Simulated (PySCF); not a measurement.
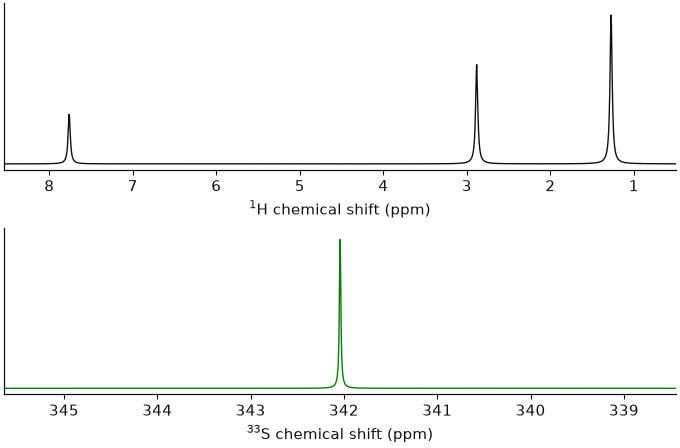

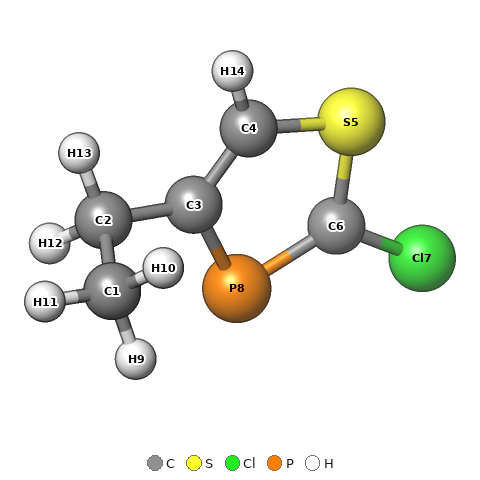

Spectrum and numbered structure of C₅H₆ClPS, SMILES CCc1csc(Cl)p1. GIAO shifts, PBE0/pcSseg-1 (IEF-PCM methanol) with PySCF, at a PBE0-D3(BJ)/def2-SVP geometry (no frequency check), against TMS for ¹H and CS₂ for ³³S computed at the same level. fully decoupled, line heights follow the number of nuclei, widths are arbitrary (no quadrupolar broadening); values of one conformer, averaged over nuclei that symmetry or rotation about single bonds exchange, these motions taken as fast; other conformers aren't averaged in.

Q: Assign the ¹H signals to the numbered atoms.

A:
```
δ (ppm)  nuclei         atoms
   7.76       1           H14
   2.88       2      H12, H13
   1.27       3  H9, H10, H11
```

Q: Where does the ³³S line lie?

A: At 342.0 ppm (S5).

Run time: the PBE0/pcSseg-1 NMR shielding run behind this (14 atoms in its input) took 22 s on one thread of Arm Neoverse V2, with a peak memory of 0.97 GiB. The host was shared with other jobs.
